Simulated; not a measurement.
# linear Ir chain: one chain at several levels of theory

How many channels does the linear Ir chain carry, and how sure is the answer?

Program: an electronic-structure code. Level of theory: DFT PBE, plane waves, PAW; relaxation of a chain's period, in the first sound run; inputs show where later runs differ. Results are calculated unless marked as measured.

## (1) The structure

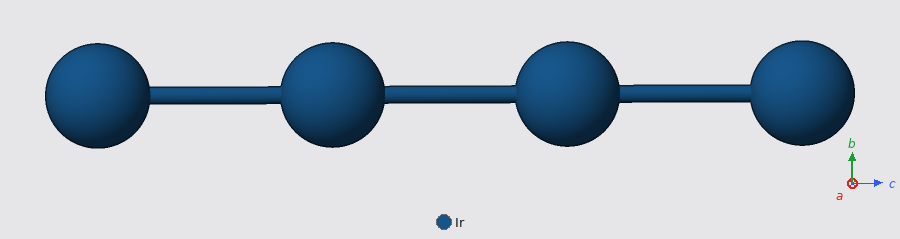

Start, viewed from the side, with the c axis across the page; iridium blue. 1×1×3 cells are drawn. Some periodic images of atoms are drawn too.

The cell holds 1 atom: 1 Ir. Its edges and angles: a = 7.500 Å, b = 7.500 Å, c = 2.623 Å, α = 90.0°, β = 90.0°, γ = 90.0°. Vacuum lies along a and b. The structure's axis is c.

## (2) Relaxing the period, level PBE, cutoff 420 eV

Band widths follow the bond lengths, so the chain is relaxed first. The atoms and the third cell vector are free; the box across stays fixed as vacuum. Moments are seeded so that a magnetic state can form if it lies lower. A Fermi-Dirac smearing is set since the result may be a metal. The pressure printed is a third of the stress's trace over the whole box, vacuum included; only the stress along the axis is relaxed.

Input file input.yaml:

```yaml
crystal:
  lattice:
    - [7.5, 0.0, 0.0]
    - [0.0, 7.5, 0.0]
    - [0.0, 0.0, 2.6226]
  atoms:
    - { symbol: Ir, position: [0.5, 0.5, 0.0], spin: 1.0 }
magnetization:
  spin_polarized: true
kpoints:
  mp_grid: { grid: [1, 1, 31] }
scf:
  occupations: { method: fermi_dirac, width: 0.05 }
hamiltonian:
  xc: pbe
relax:
  cell: { fix: [a, b, alpha, beta, gamma] }
  max_steps: 60
```

Run with:

```console
$ dft run input.yaml --threads 4 --pin off --max-ram 8192MiB --backend cpu --events-out ev --progress --plain --runs-dir out
```

Numbers of over 12 decimals in the logs are rounded to 6 here.

The program printed:

```text
Engine: dft, x86_64-unknown-linux-gnu
Pseudopotentials: kind: paw
Pseudopotential: Ir, paw, valence charge 17, recommended cutoff 420 eV (normal), Ir.paw
Functional definition: PBE
  parameter kappa = 0.804
  parameter beta = 0.066725
  exchange = pbe_x(kappa = kappa, mu = beta*pi^2/3)
  correlation = pbe_c(beta = beta)
Crystal: 1 atoms, lattice volume = 147.521 Å³
Basis set: ecut = 420 eV, 2913 PW (Γ), exchange–correlation on 108×108×36 points (8 copies of the dense FFT grid, shifted against one another)
Bands: 13, of which v1, the nominal top of the filled ones, is band 9 counted from 1 (8 counted from 0)
Symmetry: 16 space group operations
Space group: P4/mmm (ITA 123), of the structure as read, at distance tolerance 5.3e-5 Å
Magnetic group: BNS 123.339 (UNI 999), of the structure as read, at distance tolerance 5.3e-5 Å
k-points: 16 of 31
Non-local potential: Ir, projectors of the file, l = 0: 3, l = 1: 2, l = 2: 2, l = 3: 1
PAW form: soft (Blöchl's): semilocal exchange-correlation on the pseudo side does not see the compensation charge
PAW one-centre angular grid: Ir, 590 points (default); XC on 64 Gauss nodes
Initial density: superposition of atomic densities (neutral atoms: chi_scale 0, normalization atom)
Starting moments: Σ|m| = 1 μB on 1 of 1 site
Initial wavefunctions: pseudopotential atomic-orbital guess
Functional: x = pbe(κ = 0.804, μ = 0.219515), c = pbe(β = 0.066725)
iter 1 solved again at ethr=6.15e-4 eV; its pass at ethr=3.10e-3 eV (dr2=1.05e-1 eV) is discarded
SCF iter   1: F=—  HF=-11930.440819 eV  |F-HF|=—  |Δ(HF+E_count)|=         —  Δρ=1.15e-2 (↑1.15e-2 ↓5.69e-3)  dr2=1.06e-1  dr2_m=7.71e-2  M=1.177 μB ∫|m|=1.178 μB  β_m=0.30  ethr=6.15e-4  ⟨swp⟩=1.0  Hψ=2943  notcnv=0
Mixer restart at iter 1: flushing history
preconditioner: auto → LDOS  [metal: Δε(μ)=0.055 eV  Ē_g=5.751 eV  σ=0.050 eV  W_gap=0.27  n_scr=20 (ndim 8)  ℏωp=9.2 eV  f_vac=0.678  D(μ)=3.57/eV (n_scr^D=20)]
spin=Collinear: LDOS preconditioning applied to the charge; magnetization (m = ρ↑ − ρ↓) channel mixes plain (no charge-response kernel on spin).
SCF iter   2: F=—  HF=-11930.638193 eV  |F-HF|=—  |Δ(HF+E_count)|=         —  Δρ=9.53e-3 (↑9.53e-3 ↓7.06e-3)  dr2=3.81e-2  dr2_m=8.22e-2  M=1.491 μB ∫|m|=1.492 μB  β_m=0.30  ethr=6.15e-4  ⟨swp⟩=2.2  Hψ=569  notcnv=0
Mixer restart at iter 2: flushing history
SCF iter   3: F=—  HF=-11930.709391 eV  |F-HF|=—  |Δ(HF+E_count)|=   7.12e-2  Δρ=6.80e-3 (↑6.80e-3 ↓5.52e-3)  dr2=1.62e-2  dr2_m=4.60e-2  M=1.531 μB ∫|m|=1.532 μB  β_m=0.65  ethr=2.24e-4  ⟨swp⟩=2.5  Hψ=640  notcnv=0
SCF iter   4: F=—  HF=-11930.789021 eV  |F-HF|=—  |Δ(HF+E_count)|=   7.96e-2  Δρ=8.10e-4 (↑8.02e-4 ↓8.10e-4)  dr2=8.45e-4  dr2_m=3.66e-4  M=1.599 μB ∫|m|=1.601 μB  β_m=0.71  ethr=9.51e-5  ⟨swp⟩=2.7  Hψ=870  notcnv=0
SCF iter   5: F=—  HF=-11930.790145 eV  |F-HF|=—  |Δ(HF+E_count)|=   1.12e-3  Δρ=3.13e-4 (↑2.55e-4 ↓3.13e-4)  dr2=2.02e-4  dr2_m=4.57e-5  M=1.602 μB ∫|m|=1.604 μB  β_m=0.82  ethr=4.97e-6  ⟨swp⟩=2.2  Hψ=840  notcnv=0
SCF iter   6: F=—  HF=-11930.790315 eV  |F-HF|=—  |Δ(HF+E_count)|=   1.71e-4  Δρ=6.15e-5 (↑6.15e-5 ↓4.67e-5)  dr2=5.59e-6  dr2_m=1.80e-6  M=1.601 μB ∫|m|=1.603 μB  β_m=0.81  ethr=1.19e-6  ⟨swp⟩=2.0  Hψ=665  notcnv=0
SCF iter   7: F=—  HF=-11930.790319 eV  |F-HF|=—  |Δ(HF+E_count)|=   3.26e-6  Δρ=3.18e-5 (↑1.83e-5 ↓3.18e-5)  dr2=1.65e-6  dr2_m=3.72e-7  M=1.602 μB ∫|m|=1.604 μB  β_m=0.89  ethr=3.29e-8  ⟨swp⟩=2.2  Hψ=645  notcnv=0
SCF iter   8: F=—  HF=-11930.790321 eV  |F-HF|=—  |Δ(HF+E_count)|=   2.03e-6  Δρ=6.66e-6 (↑6.66e-6 ↓6.48e-6)  dr2=5.21e-8  dr2_m=3.92e-8  M=1.602 μB ∫|m|=1.604 μB  β_m=0.87  ethr=9.72e-9  ⟨swp⟩=2.5  Hψ=746  notcnv=0
SCF iter   9: F=—  HF=-11930.790321 eV  |F-HF|=—  |Δ(HF+E_count)|=   1.42e-7  Δρ=4.58e-6 (↑2.83e-6 ↓4.58e-6)  dr2=2.75e-8  dr2_m=1.20e-8  M=1.602 μB ∫|m|=1.604 μB  β_m=0.94  ethr=3.06e-10  ⟨swp⟩=2.3  Hψ=611  notcnv=0
SCF iter  10: F=-11930.790321 eV  HF=-11930.790321 eV  |F-HF|=2.20e-10  |Δ(HF+E_count)|=   1.74e-8  Δρ=1.59e-6 (↑4.82e-7 ↓1.59e-6)  dr2=1.67e-9  dr2_m=1.06e-9  M=1.602 μB ∫|m|=1.604 μB  ethr=1.62e-10  ⟨swp⟩=2.0  Hψ=1367  notcnv=0
SCF 1 converged in 10 iterations: F = -11930.790321 eV  dr2 = 1.67e-9
  greatest PAW one-centre occupation: 1.001 electrons in one spin orbital (limit 2), on the Ir atom at site 0 (counted from 0), in its partial waves of l = 1
relax step   1: F+E_penalty+E_count = -11930.79032094 eV  Δ(F+E_penalty+E_count) = +0.000e0 eV  max|allowed force component| = 0.000e0 eV/Å  Δτ_max = 0.0000 Å  P = -2.872 GPa  Ω = 147.521 Å³  fix = [a, b, alpha, beta, gamma]  reactions: a -0.122, b -0.122 GPa  (10 SCF iters, dr2 threshold 1.00e-7 eV, accepted)
Crystal: 1 atoms, lattice volume = 140.330 Å³
Basis set: ecut = 420 eV, 2745 PW (Γ), exchange–correlation on 108×108×36 points (8 copies of the dense FFT grid, shifted against one another)
Initial density: handed on by an earlier stage of this run
Starting moments: Σ|m| = 1 μB on 1 of 1 site; this step starts from the density that it was given
Initial wavefunctions: those handed on with the density
iter 1 solved again at ethr=2.00e-5 eV; its pass at ethr=3.10e-3 eV (dr2=3.40e-3 eV) is discarded
SCF iter   1: F=—  HF=-11931.154231 eV  |F-HF|=—  |Δ(HF+E_count)|=         —  Δρ=4.88e-3 (↑4.88e-3 ↓3.80e-3)  dr2=3.35e-3  dr2_m=2.23e-2  M=1.307 μB ∫|m|=1.310 μB  β_m=0.30  ethr=2.00e-5  ⟨swp⟩=1.5  Hψ=3061  notcnv=0
preconditioner: auto → LDOS  [metal: Δε(μ)=0.053 eV  Ē_g=6.276 eV  σ=0.050 eV  W_gap=0.26  n_scr=20 (ndim 8)  ℏωp=9.4 eV  f_vac=0.691  D(μ)=2.76/eV (n_scr^D=20)]
spin=Collinear: LDOS preconditioning applied to the charge; magnetization (m = ρ↑ − ρ↓) channel mixes plain (no charge-response kernel on spin).
SCF iter   2: F=—  HF=-11931.152898 eV  |F-HF|=—  |Δ(HF+E_count)|=   1.33e-3  Δρ=3.63e-3 (↑3.63e-3 ↓3.07e-3)  dr2=1.39e-3  dr2_m=1.35e-2  M=1.281 μB ∫|m|=1.285 μB  β_m=0.65  ethr=1.97e-5  ⟨swp⟩=1.9  Hψ=445  notcnv=0
SCF iter   3: F=—  HF=-11931.153754 eV  |F-HF|=—  |Δ(HF+E_count)|=   8.56e-4  Δρ=9.24e-4 (↑9.24e-4 ↓6.36e-4)  dr2=1.32e-4  dr2_m=7.14e-4  M=1.177 μB ∫|m|=1.182 μB  β_m=0.80  ethr=8.19e-6  ⟨swp⟩=2.0  Hψ=810  notcnv=0
SCF iter   4: F=—  HF=-11931.154513 eV  |F-HF|=—  |Δ(HF+E_count)|=   7.59e-4  Δρ=5.34e-4 (↑5.34e-4 ↓4.58e-4)  dr2=6.23e-5  dr2_m=2.68e-4  M=1.136 μB ∫|m|=1.141 μB  β_m=0.90  ethr=7.74e-7  ⟨swp⟩=2.0  Hψ=756  notcnv=0
SCF iter   5: F=—  HF=-11931.155302 eV  |F-HF|=—  |Δ(HF+E_count)|=   7.89e-4  Δρ=6.53e-5 (↑6.53e-5 ↓4.99e-5)  dr2=6.46e-6  dr2_m=2.83e-6  M=1.067 μB ∫|m|=1.071 μB  β_m=0.87  ethr=3.66e-7  ⟨swp⟩=2.9  Hψ=877  notcnv=0
[...]
SCF iter   6: F=—  HF=-11931.440609 eV  |F-HF|=—  |Δ(HF+E_count)|=   5.69e-6  Δρ=1.71e-5 (↑1.66e-5 ↓1.71e-5)  dr2=3.01e-7  dr2_m=2.36e-7  M=0.737 μB ∫|m|=0.739 μB  β_m=0.88  ethr=8.64e-9  ⟨swp⟩=2.0  Hψ=693  notcnv=0
SCF iter   7: F=—  HF=-11931.440609 eV  |F-HF|=—  |Δ(HF+E_count)|=   8.27e-7  Δρ=3.18e-6 (↑2.05e-6 ↓3.18e-6)  dr2=1.87e-8  dr2_m=1.98e-9  M=0.736 μB ∫|m|=0.738 μB  β_m=0.81  ethr=1.77e-9  ⟨swp⟩=2.0  Hψ=721  notcnv=0
iter 8 did not close the SCF: its close was put off for a magnetic moment that had not settled (scf_convergence_deferred on its scf_iter line)
SCF iter   8: F=-11931.440609 eV  HF=-11931.440609 eV  |F-HF|=4.49e-10  |Δ(HF+E_count)|=   7.04e-9  Δρ=1.44e-6 (↑1.02e-6 ↓1.44e-6)  dr2=9.79e-10  dr2_m=1.43e-9  M=0.736 μB ∫|m|=0.738 μB  β_m=0.86  ethr=1.10e-10  ⟨swp⟩=1.9  Hψ=1377  notcnv=0
SCF iter   9: F=-11931.440609 eV  HF=-11931.440609 eV  |F-HF|=4.37e-11  |Δ(HF+E_count)|=   1.07e-9  Δρ=2.79e-7 (↑1.89e-7 ↓2.79e-7)  dr2=5.31e-11  dr2_m=5.35e-11  M=0.736 μB ∫|m|=0.738 μB  ethr=5.76e-12  ⟨swp⟩=1.0  Hψ=1239  notcnv=0
SCF 3 converged in 9 iterations: F = -11931.440609 eV  dr2 = 5.31e-11
  greatest PAW one-centre occupation: 1.000 electrons in one spin orbital (limit 2), on the Ir atom at site 0 (counted from 0), in its partial waves of l = 0
relax step   3: F+E_penalty+E_count = -11931.44060942 eV  Δ(F+E_penalty+E_count) = -2.853e-1 eV  max|allowed force component| = 0.000e0 eV/Å  Δτ_max = 0.0000 Å  P = -1.541 GPa  Ω = 133.138 Å³  energy of the carried Pulay correction = +8.083e-4 eV  fix = [a, b, alpha, beta, gamma]  reactions: a -0.125, b -0.125 GPa  (9 SCF iters, dr2 threshold 1.00e-7 eV, accepted)
[...]
relax step   4: F+E_penalty+E_count = -11931.48858159 eV  Δ(F+E_penalty+E_count) = -4.797e-2 eV  max|allowed force component| = 0.000e0 eV/Å  Δτ_max = 0.0000 Å  P = +0.928 GPa  Ω = 126.069 Å³  energy of the carried Pulay correction = +1.224e-3 eV  fix = [a, b, alpha, beta, gamma]  reactions: a -0.124, b -0.124 GPa  (7 SCF iters, dr2 threshold 1.00e-7 eV, accepted)
[...]
relax step   5: F+E_penalty+E_count = -11931.51010640 eV  Δ(F+E_penalty+E_count) = -2.152e-2 eV  max|allowed force component| = 0.000e0 eV/Å  Δτ_max = 0.0000 Å  P = -0.076 GPa  Ω = 128.419 Å³  energy of the carried Pulay correction = +1.084e-3 eV  fix = [a, b, alpha, beta, gamma]  reactions: a -0.125, b -0.125 GPa  (7 SCF iters, dr2 threshold 1.00e-7 eV, accepted)
Basis set: ecut = 420 eV, 2511 PW (Γ), exchange–correlation on 108×108×32 points (8 copies of the dense FFT grid, shifted against one another)
Initial wavefunctions: pseudopotential atomic-orbital guess (no wavefunctions were taken with the density)
iter 1 solved again at ethr=1.92e-7 eV; its pass at ethr=3.10e-3 eV (dr2=3.26e-5 eV) is discarded
SCF iter   1: F=—  HF=-11931.508398 eV  |F-HF|=—  |Δ(HF+E_count)|=         —  Δρ=1.22e-4 (↑1.22e-4 ↓1.22e-4)  dr2=1.28e-5  dr2_m=1.25e-7  M=0.643 μB ∫|m|=0.644 μB  β_m=0.65  ethr=1.92e-7  ⟨swp⟩=3.6  Hψ=3578  notcnv=0
preconditioner: auto → LDOS  [metal: Δε(μ)=0.077 eV  Ē_g=7.108 eV  σ=0.050 eV  W_gap=0.33  n_scr=8 (ndim 8)  ℏωp=9.8 eV  f_vac=0.698  D(μ)=2.15/eV (n_scr^D=12)]
spin=Collinear: LDOS preconditioning applied to the charge; magnetization (m = ρ↑ − ρ↓) channel mixes plain (no charge-response kernel on spin).
SCF iter   2: F=—  HF=-11931.508403 eV  |F-HF|=—  |Δ(HF+E_count)|=   5.53e-6  Δρ=4.15e-5 (↑4.15e-5 ↓3.98e-5)  dr2=1.01e-6  dr2_m=2.22e-7  M=0.643 μB ∫|m|=0.645 μB  β_m=0.57  ethr=7.52e-8  ⟨swp⟩=2.0  Hψ=680  notcnv=0
SCF iter   3: F=—  HF=-11931.508404 eV  |F-HF|=—  |Δ(HF+E_count)|=   1.21e-6  Δρ=1.47e-5 (↑1.40e-5 ↓1.47e-5)  dr2=1.08e-7  dr2_m=1.23e-7  M=0.644 μB ∫|m|=0.645 μB  β_m=0.78  ethr=5.96e-9  ⟨swp⟩=2.1  Hψ=521  notcnv=0
SCF iter   4: F=—  HF=-11931.508405 eV  |F-HF|=—  |Δ(HF+E_count)|=   1.84e-7  Δρ=4.50e-6 (↑3.28e-6 ↓4.50e-6)  dr2=5.72e-9  dr2_m=1.50e-8  M=0.644 μB ∫|m|=0.645 μB  β_m=0.89  ethr=6.34e-10  ⟨swp⟩=2.4  Hψ=648  notcnv=0
SCF iter   5: F=—  HF=-11931.508405 eV  |F-HF|=—  |Δ(HF+E_count)|=   7.81e-9  Δρ=8.37e-7 (↑8.26e-7 ↓8.37e-7)  dr2=5.32e-10  dr2_m=5.98e-10  M=0.644 μB ∫|m|=0.645 μB  β_m=0.95  ethr=3.36e-11  ⟨swp⟩=2.0  Hψ=677  notcnv=0
SCF iter   6: F=—  HF=-11931.508405 eV  |F-HF|=—  |Δ(HF+E_count)|=   3.08e-8  Δρ=2.10e-7 (↑2.10e-7 ↓1.76e-7)  dr2=8.16e-11  dr2_m=1.23e-11  M=0.644 μB ∫|m|=0.645 μB  β_m=0.91  ethr=3.13e-12  ⟨swp⟩=2.3  Hψ=692  notcnv=0
SCF iter   7: F=—  HF=-11931.508405 eV  |F-HF|=—  |Δ(HF+E_count)|=  3.64e-12  Δρ=4.91e-8 (↑4.91e-8 ↓4.21e-8)  dr2=1.64e-12  dr2_m=1.88e-12  M=0.644 μB ∫|m|=0.645 μB  β_m=0.91  ethr=1.00e-12  ⟨swp⟩=2.1  Hψ=621  notcnv=0
SCF iter   8: F=-11931.508405 eV  HF=-11931.508405 eV  |F-HF|=0.00e0  |Δ(HF+E_count)|=  9.09e-12  Δρ=8.72e-9 (↑8.72e-9 ↓8.14e-9)  dr2=2.95e-13  dr2_m=2.30e-14  M=0.644 μB ∫|m|=0.645 μB  ethr=1.00e-12  ⟨swp⟩=3.8  Hψ=1580  notcnv=0
SCF 6 converged in 8 iterations: F = -11931.508405 eV  dr2 = 2.95e-13
relax step   6: F+E_penalty+E_count = -11931.50840461 eV  Δ(F+E_penalty+E_count) = +1.702e-3 eV  max|allowed force component| = 0.000e0 eV/Å  Δτ_max = 0.0000 Å  P = -0.076 GPa  Ω = 128.419 Å³  fix = [a, b, alpha, beta, gamma]  reactions: a -0.123, b -0.123 GPa  stress off target by 1.83e-2 GPa on what of the cell is left free  SCF on the basis re-selected at this cell (its energy is not comparable with the rows above)  (8 SCF iters)
basis re-selected at this cell: Δ(F+E_penalty+E_count) = +1.702e-3 eV, ΔP = +0.001 GPa vs the last step (what re-selecting the basis moved, of the pressure what is left beyond the Pulay correction that the steps carried, after the strain that the cell walked since its last selection, with what the two solves' SCF thresholds leave and, on support functions, any second-order correction that the steps lacked; it is no measure of the basis error at this ecutwfc). The dense FFT grid was sized anew with the basis: this SCF ran on 54×54×16 points, the steps before it on 54×54×18, so part of this shift can come from that change (see relax.cell in the input reference). [rest of the remark cut]
SCF converged after 8 iterations
Magnetization: 0.6438 μB (8.8219 up, 8.1781 down)
Absolute magnetization: 0.6454 μB (∫|ρ↑−ρ↓|, with the PAW one-centre terms)
Spin contamination: 0.0010 ħ² per cell (⟨S²⟩ above its minimum at these occupations)
Per-site moments (μB) at R_I (Å): [(0.457000, 0.941738)]
Free energy (F): -11931.508405 eV
Harris-Foulkes:  -11931.508405 eV  (|F-HF|=0.00e0)
Internal energy: -11931.490863 eV  (E = F + TS)
E sigma→0 (E₀):  -11931.499634 eV
Entropy (-TS):   -0.017542 eV (-17.542 meV/atom)
Fermi energy:    -2.343390 eV
--- Per-component energies (eV) ---
  E_band       = -532.520458
  E_kinetic    = 619.438544
  E_local      = -4713.706525  (includes V_loc(G=0)·N_el)
  E_nonlocal   = 76.732671
  E_hartree    = 2006.269981
  E_xc         = -263.580212
  E_vxc        = -293.911263  (∫ρ·V_xc dr)
  E_paw        = -9224.542461  (= ΣΔE_a)
  E_vpaw       = -233.613876  (= ΣTr[D̂ρ^β])
  E_aug_tail   = 0.000067  (compensation charges beyond the density's cutoff)
  E_ewald      = -432.102929
  E_smearing   = -0.017542  (= −TS)
  E_closure    = -0.000000  (closes the sum)
  Σ components = -11931.508405   (vs F -11931.508405, Δ=0.00e0)
--- Forces (eV/Å), atoms counted from 1 ---
  atom   1  Ir     0.00000000     0.00000000     0.00000000
  max |Σ_I F_I| component: 0.00e0 eV/Å
--- Stress (GPa, compression-positive) ---
       -0.122554       0.000000       0.000000
        0.000000      -0.122554       0.000000
        0.000000       0.000000       0.018329
  P = ⅓ Tr σ = -0.0756 GPa (-0.756 kbar)
--- Relaxed structure (5 steps of the walk, 5 accepted, 1 SCFs on fresh bases) ---
  F+E_penalty+E_count = -11931.50840461 eV   max|allowed force component| = 0.000e0 eV/Å   (the final SCF, on the basis selected at the relaxed cell)
  cell:  # Å, volume = 128.4188 Å³
    - [7.5, 0.0, 0.0]
    - [0.0, 7.5, 0.0]
    - [0.0, 0.0, 2.283000]
  atoms:
    - { symbol: Ir, position: [0.5, 0.5, 0.0] }
```

Run time: 9.9 s. Hardware: 4 threads of Intel Xeon 6975P-C (Granite Rapids), shared host; peak memory 0.46 GiB; 17 s of CPU time.

Step by step:

| step | energy less that of the first step (eV) | largest force component (eV/Å) | pressure (GPa) | volume (Å³) |
| --- | --- | --- | --- | --- |
| 1 | 0.0000 | 0.0000 | -2.87 | 147.52 |
| 2 | -0.3650 | 0.0000 | -2.65 | 140.33 |
| 3 | -0.6503 | 0.0000 | -1.54 | 133.14 |
| 4 | -0.6983 | 0.0000 | 0.93 | 126.07 |
| 5 | -0.7198 | 0.0000 | -0.08 | 128.42 |
| 6* | -0.7181 | 0.0000 | -0.08 | 128.42 |

Relaxation steps marked * repeat the geometry before them on a plane-wave basis chosen anew for their cell, so energy and pressure can jump there.

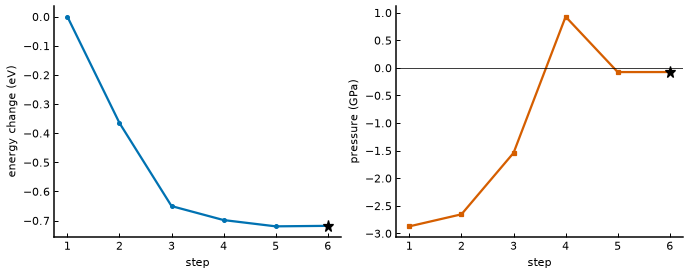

Energy and pressure along the relaxation. Stars mark steps on a basis chosen anew.

| cell as run | before | after | change |
| --- | --- | --- | --- |
| c (Å) | 2.623 | 2.283 | -12.9 % |

The relaxed structure:

```cif
data_structure
_symmetry_space_group_name_H-M 'P 1'
_symmetry_Int_Tables_number 1
_cell_length_a 7.5000
_cell_length_b 7.5000
_cell_length_c 2.2830
_cell_angle_alpha 90.000
_cell_angle_beta 90.000
_cell_angle_gamma 90.000
_cell_volume 128.42
loop_
_atom_site_label
_atom_site_type_symbol
_atom_site_fract_x
_atom_site_fract_y
_atom_site_fract_z
_atom_site_occupancy
Ir1 Ir 0.50000 0.50000 0.00000 1
```

Numbers from this step:

```
energy at zero smearing    : -11931.4996 eV
total moment               : 0.6438 μB
absolute moment            : 0.6454 μB
cell length along the wire : 2.283 Å
```

Site moment by atom:

| atom | site moment (μB) |
| --- | --- |
| Ir1 | 0.457 |

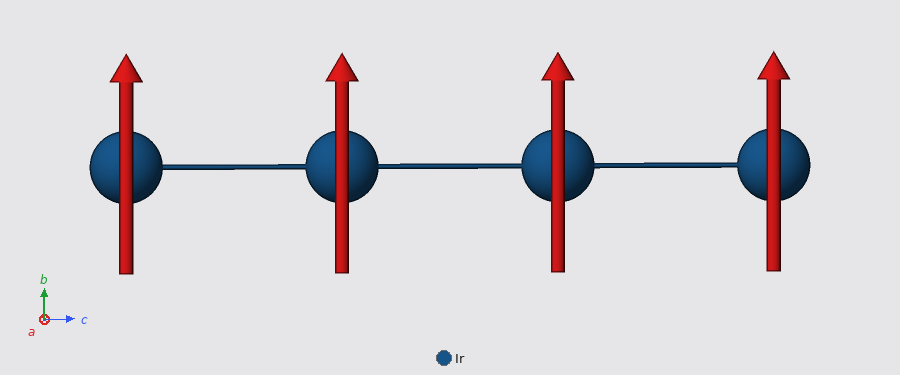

Site moment as arrows, the longest 0.457 μB. Up and down stand for the sign. Arrows give size and sign along the axis of quantisation, drawn up and down the page. 1×1×3 cells are drawn. Some periodic images of atoms are drawn too.

The cell's length comes to 2.283 Å with an absolute moment of 0.65 μB a cell. That is -13 % against the start, more than a small adjustment.

[end of part 1 of 4]

[Logs are printed without paths, hosts, clocks, repeated set-up lines and the standing remarks that a program may print on its own settings, such as how far it seeks lower states.]

[Hosts, paths, dates, database ids (printed as entryN), source tags and the programs' standing remarks are cut or masked in the printed files.]
